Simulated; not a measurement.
# C6H5NO3 (SMILES O=[N+]([O-])c1ccccc1O): what the fields show

```xyz
15

O     0.5825   -2.8461    1.1152
N     1.1329   -1.9558    0.4986
O     2.2775   -1.9847    0.1089
C     0.3315   -0.7764    0.1861
C    -1.0387   -0.9541    0.0693
C    -1.8584    0.1079   -0.2529
C    -1.2944    1.3635   -0.4367
C     0.0675    1.5476   -0.3006
C     0.9135    0.4833    0.0088
O     2.2323    0.6597    0.1700
H    -1.4352   -1.9468    0.2363
H    -2.9254   -0.0398   -0.3575
H    -1.9215    2.2118   -0.6850
H     0.5002    2.5348   -0.4328
H     2.4357    1.5951    0.0724
```

Geometry: PBE0-D4/def2-TZVP.

All numbers below come from RKS PBE0-D4/def2-TZVPP.

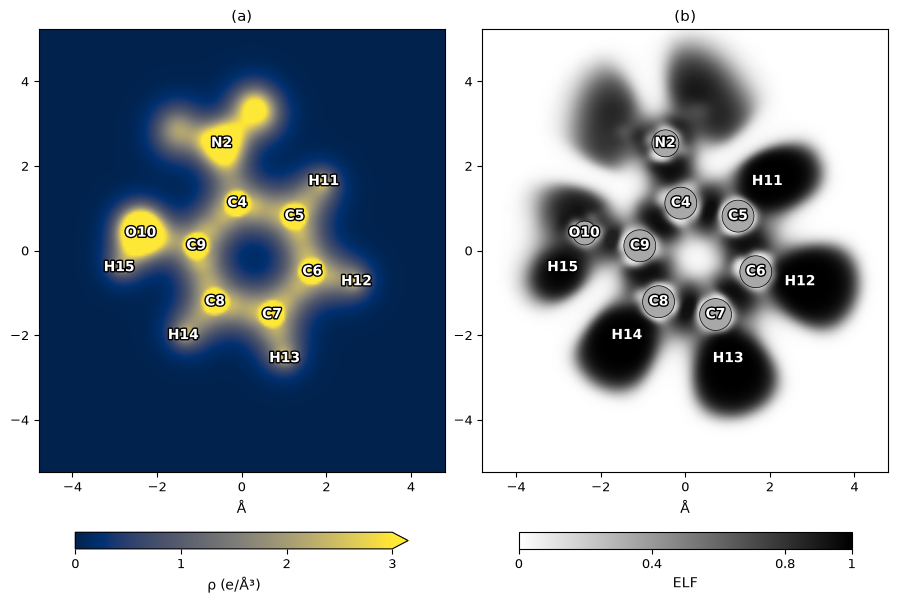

Figure 1. (a) total electron density; (b) electron localisation function on the plane of atoms C4, C5 and C6. Grey discs cover the atomic cores in the ELF map.

Question: Read the bonding off the picture.

Answer:
- The section cuts through N, C, O and H sites.
- C–O (1.34 Å): ρ at the midpoint is about 2.5 e/Å³; the ELF peaks at about 0.85 between the atoms: a shared but strongly polarised pair.
- C–C (1.38 Å): ρ is about 2.2 e/Å³ halfway; the ELF peaks at about 0.95 between the atoms (localised, covalent bonding).
- C–N (1.46 Å): ρ at the midpoint is about 2 e/Å³; the ELF peaks at about 0.95 between the atoms: a shared electron pair.
- O–H (0.96 Å): ρ is about 3.9 e/Å³ halfway; the ELF climbs to about 1 towards the hydrogen, as it does in any bond to H; a covalent bond by its length.
- C–H (1.08 Å): ρ at the midpoint is about 2.1 e/Å³; the ELF climbs to about 1 towards the hydrogen: an ordinary covalent bond to hydrogen.
- The ELF also peaks beside O10, O3 and O1, away from the bonds: lone-pair regions.

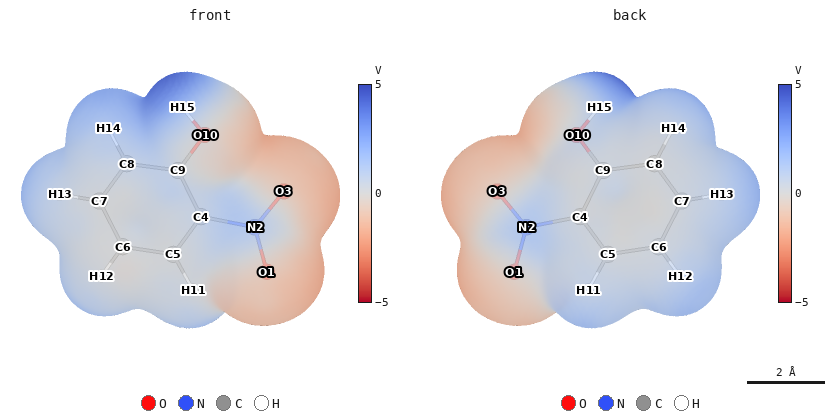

Figure 2. The molecular electrostatic potential painted on the density surface at 0.004 e/bohr³, seen from the front and from behind; the colour scale runs from red (negative) to blue (positive).

Question: Which sites attract a positive test charge, and which a negative one?

Answer: A positive charge is drawn to the negative regions and a negative charge to the positive ones. The most negative region (about −1.8 V, or −42 kcal/mol for a unit charge) lies over O1, O3 and O10, the most positive (about +4.1 V, or +95 kcal/mol for a unit charge) over H15.

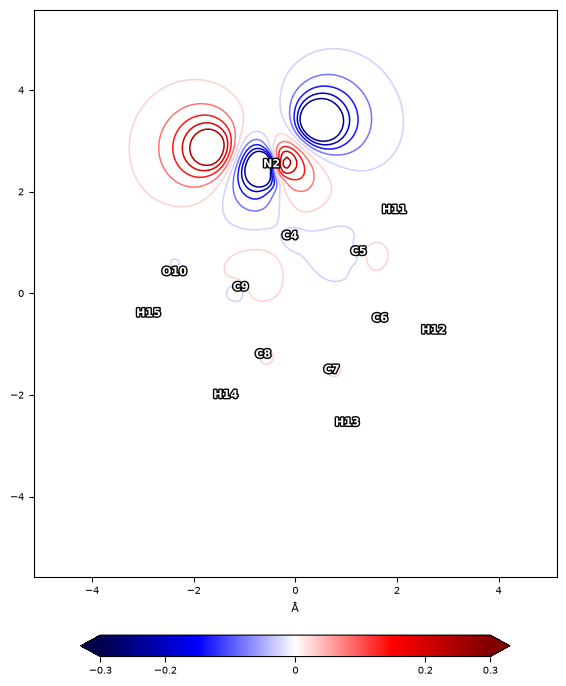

Figure 3. The LUMO on the plane of atoms C5, C6 and C7 (values in Å⁻³ᐟ²; the overall sign is arbitrary).

Question: Where does this orbital lie, and at what energy?

Answer: It lies mainly on N2 (about 20 %), O3 (about 20 %), O1 (about 20 %), C7 (about 10 %), C5 (about 10 %) and C4 (about 5 %). Its energy is −2.17 eV.

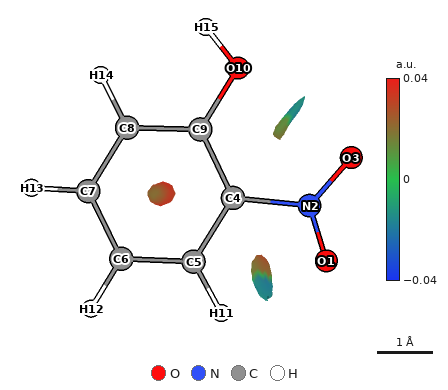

Figure 4. Non-covalent interaction (NCI) plot: the surface where the reduced density gradient is 0.5, for densities under 0.05 a.u., coloured by sign(λ₂)ρ; seen at a tilt.

Question: Identify the weak interactions.

Answer:
- Between O1 and N2 on one side and C5 and H11 on the other: a weak contact, attractive (blue-green) on one side and crowded (olive to red) on the other
- Between O10 and C9 on one side and O3 and N2 on the other: a weak contact, attractive (blue-green) on one side and crowded (olive to red) on the other
- Inside the ring or cage of C4, C5, C6, C7, C8 and C9: steric crowding (red)

The PBE0-D4/def2-TZVPP single point behind this (15 atoms in its input) took 15 s (wall time) on one NVIDIA H100 GPU, with 2 threads of AMD EPYC 7R13. Launch command: `dft run in.yaml --threads 2 --pin off --events-out ev --progress --plain --max-ram 32768MiB --backend cuda --devices 0, --max-vram 18GiB`. The host and GPU were shared, so the time is rough. The program was a development build.
